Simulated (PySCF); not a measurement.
**Excited-state calculation, with input and output: C₆H₁₂**

C₆H₁₂ (2,3-dimethyl-1-butene), SMILES C=C(C)C(C)C, computed with TDA PBE/Sadlej pVTZ, vertical, gas phase, core orbitals frozen in the response (PySCF 2.14.0).

The geometry comes from this level: GFN2-xTB. It belongs to a series of runs on one base structure; here: PBE/Sadlej pVTZ; 12 states, TDA; guess huckel.

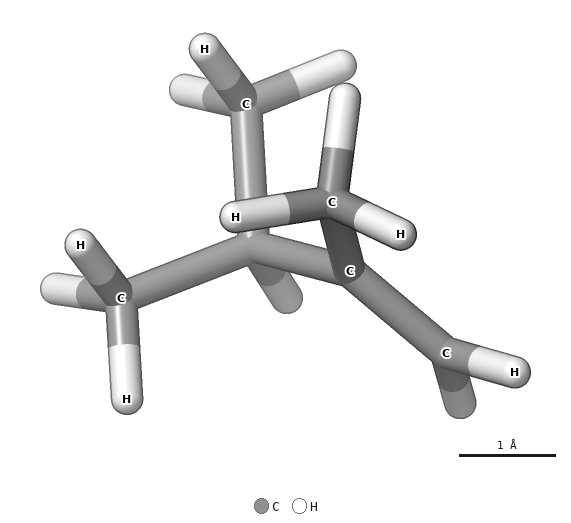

The structure (stick view, seen at a tilt).

Input file
```
{"job": {"kind": "uv", "xc": "PBE", "basis": "Sadlej pVTZ", "nstates": 12, "ntriplets": 2, "tda": true, "scf": {"guess": "huckel"}}, "charge": 0, "multiplicity": 1}
C      1.283785    -0.771988     1.544300
C      0.762785    -0.216872     0.461445
C      1.625562     0.451179    -0.566176
C     -0.729005    -0.233229     0.219414
C     -1.317818     1.177516     0.304336
C     -1.079562    -0.875143    -1.124256
H      2.343871    -0.761949     1.736846
H      0.673980    -1.260419     2.286066
H      1.290638     1.470306    -0.748907
H      1.584372    -0.091111    -1.509723
H      2.659958     0.481651    -0.233870
H     -1.185965    -0.835887     1.012239
H     -2.402815     1.133082     0.239399
H     -0.955216     1.800303    -0.509835
H     -1.046800     1.645669     1.247950
H     -2.158593    -0.981425    -1.215376
H     -0.628790    -1.862252    -1.203745
H     -0.729147    -0.263113    -1.951764
```

The first line tells a small driver script what to run in PySCF; the rest is the geometry in Å.

Hardware: 1 CPU thread, shared host.

Run as:
```bash
OMP_NUM_THREADS=1 python <driver script> task.json out
```

What the program printed
```
final grid: 131712 points
cycle   1  E = -232.3362809348  dE =  3.376e-01  |g| = 3.416e+00  |ddm| = 9.829e+01
cycle   2  E = -209.7737352516  dE =  2.256e+01  |g| = 6.908e+00  |ddm| = 1.483e+03
cycle   3  E = -234.8285474182  dE = -2.505e+01  |g| = 1.641e+00  |ddm| = 1.495e+03
cycle   4  E = -235.2298542808  dE = -4.013e-01  |g| = 1.103e+00  |ddm| = 1.959e+01
cycle   5  E = -235.4751580873  dE = -2.453e-01  |g| = 5.016e-01  |ddm| = 7.332e+00
cycle   6  E = -235.5351132234  dE = -5.996e-02  |g| = 1.656e-01  |ddm| = 3.027e+00
cycle   7  E = -235.5419593987  dE = -6.846e-03  |g| = 2.546e-02  |ddm| = 1.182e+00
cycle   8  E = -235.5421401205  dE = -1.807e-04  |g| = 8.226e-03  |ddm| = 2.458e-01
cycle   9  E = -235.5421568725  dE = -1.675e-05  |g| = 3.039e-03  |ddm| = 7.822e-02
cycle  10  E = -235.5421593521  dE = -2.480e-06  |g| = 7.635e-04  |ddm| = 3.601e-02
cycle  11  E = -235.5421595097  dE = -1.576e-07  |g| = 1.936e-04  |ddm| = 1.009e-02
cycle  12  E = -235.5421595193  dE = -9.570e-09  |g| = 5.517e-05  |ddm| = 2.632e-03
cycle  13  E = -235.5421595201  dE = -7.785e-10  |g| = 1.246e-05  |ddm| = 6.347e-04
converged SCF energy = -235.5421595201

Static polarisability (au): isotropic 78.819, principal 70.086 76.105 90.268

Singlet excitations
state   eV       nm        f      main configurations
  1   5.4134    229.0   0.01092   H->L+1 0.97
  2   5.9194    209.5   0.00284   H->L+2 0.99
  3   5.9676    207.8   0.00780   H->L+3 1.00
  4   6.0328    205.5   0.01635   H->L+4 0.86, H->L 0.12
  5   6.5807    188.4   0.02291   H->L+5 0.96
  6   6.6036    187.8   0.14446   H->L 0.32, H->L+9 0.31, H->L+6 0.15
  7   6.6310    187.0   0.03097   H->L+6 0.84
  8   6.7115    184.7   0.01435   H->L+7 0.96
  9   6.9265    179.0   0.00375   H->L+8 0.95
 10   7.0569    175.7   0.00476   H-1->L+1 0.95
 11   7.1380    173.7   0.00264   H-1->L 0.91
 12   7.3107    169.6   0.00346   H->L+10 0.83, H-2->L 0.12

Triplet excitations (Tamm-Dancoff, eV): 4.4740 5.3683
```

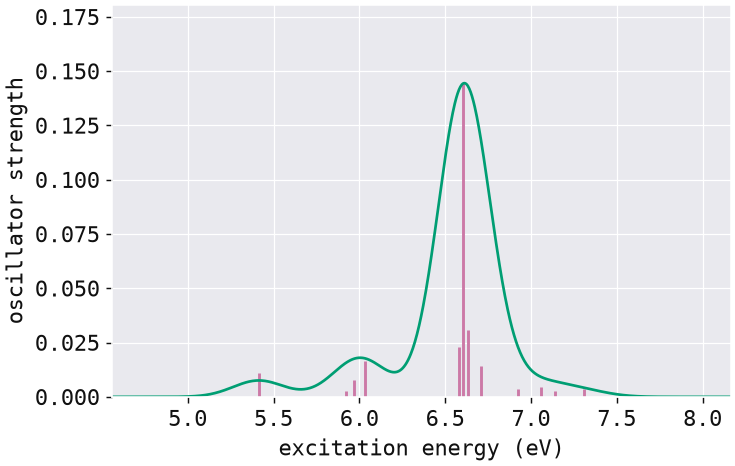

Computed excitations as sticks (degenerate states added up, dark ones marked on the axis), with a Gaussian envelope of 0.35 eV full width at half maximum, scaled to the tallest. Of the 12 states the lowest lies at 5.41 eV (f = 0.011); the strongest line is at 6.60 eV, or 188 nm (f = 0.144).

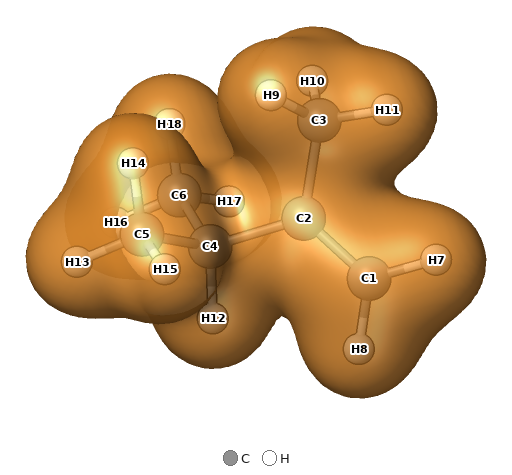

Isosurface of the electron density at 0.1 e/Å³ (orange), seen at a tilt. At this value the surface is in one piece. On the grid the lowest density along these lines, outside the cores, is 2.3 e/Å³ (C–C, 1.32 Å), 1.9 e/Å³ (C–H, 1.08 Å) and 1.7 e/Å³ (C–C, 1.50 Å).

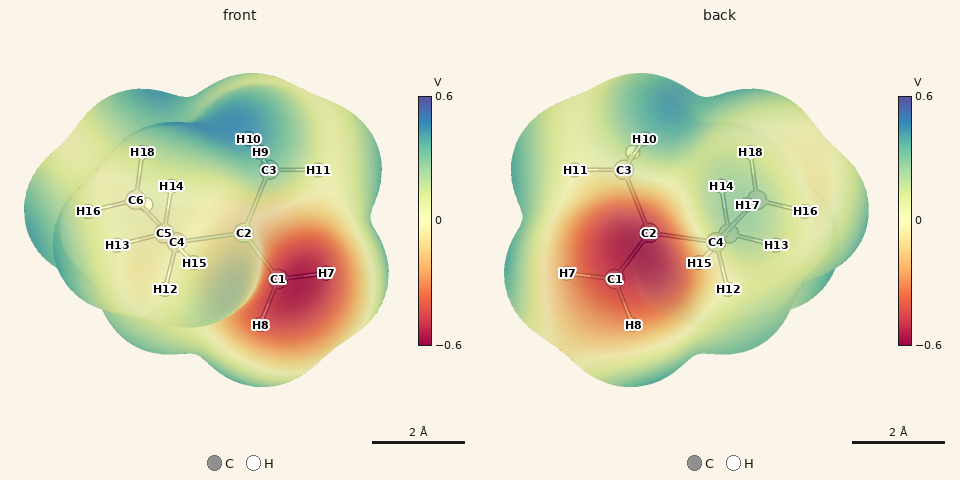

The electrostatic potential painted on the density surface at 0.001 e/bohr³, seen at a tilt and from behind; red is negative and blue positive. Its dipole moment is 0.52 D.

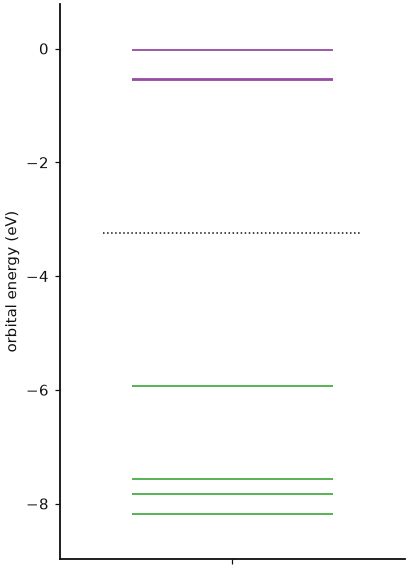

Orbital energies near the frontier; the dotted line parts filled from empty levels, and levels within 0.02 eV of each other stand side by side. Highest filled −5.94 eV, lowest empty −0.56 eV, 5.38 eV apart.

Key numbers

```csv
quantity,value
outcome,converged
total energy,−235.542160 hartree
HOMO,−5.94 eV
LUMO,−0.56 eV
dipole moment,0.52 D
mean polarisability,78.82 a.u.
lowest singlet excitation,5.41 eV
wall time,3.6 min
peak memory,0.89 GiB
```

Notes

Settings chosen away from the usual ones: PBE/Sadlej pVTZ; 12 states, TDA; guess huckel.
